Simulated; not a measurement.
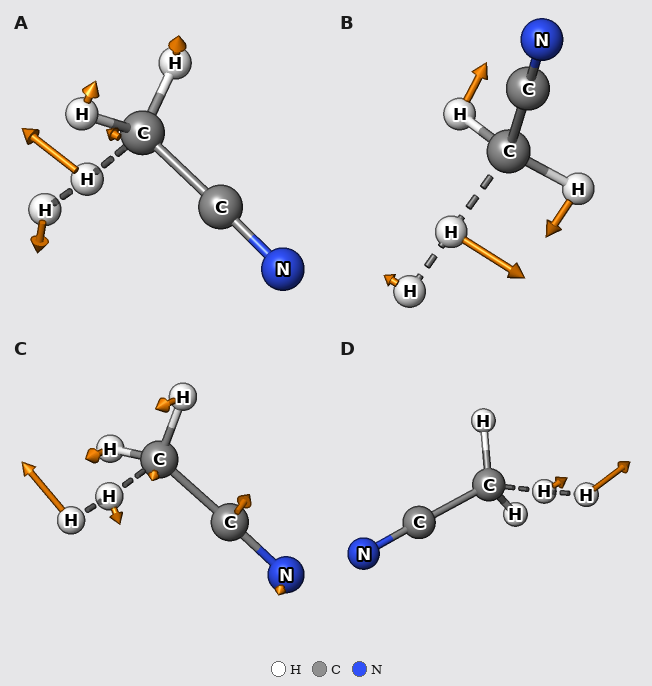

4 normal modes of one molecule or complex, as arrows. Broken sticks mark bonds that form or break. The species is neutral and a spin doublet. Harmonic vibrations computed with UKS PBE0-D4/def2-TZVP at a stationary point of the same level. It is a saddle point of order 1.

Match the panels to the wavenumbers 270 cm⁻¹, 492 cm⁻¹, 972 cm⁻¹, 1217 cm⁻¹.

A: 972 cm⁻¹
B: 1217 cm⁻¹
C: 492 cm⁻¹
D: 270 cm⁻¹

Timing: the PBE0-D4/def2-TZVP vibrational analysis behind this (7 atoms in its input) needed 31 s of wall time on 2 threads of Arm Neoverse V2. The host was shared, so the time is rough. The program was a development build.
